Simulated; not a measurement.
# HfC seen along its three axes

HfC in the hexagonal space group P6₃/mmc; a = 3.818 Å and c = 4.597 Å. This is the relaxed structure, by PBEsol.

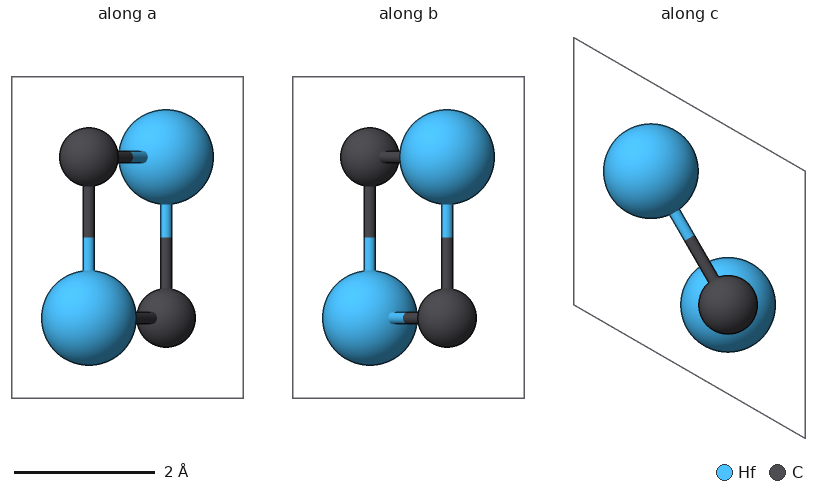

Down c the outline of the cell is a rhombus with angles of 60° and 120°, 3.82 Å on a side. The other two views show the cell's height c = 4.60 Å.

Atoms that lie behind one another merge in such a view: the 4 balls drawn show at 4 places down a, 4 places down b and 2 places down c.

This arrangement was built for the calculation; it isn't taken from a measured crystal.

Run time: 51 s on 4 threads of Arm Neoverse V1, shared host (cell relaxation, PBEsol, HfC, 4 atoms, k-mesh 12×12×12, cutoff 1115.7 eV).
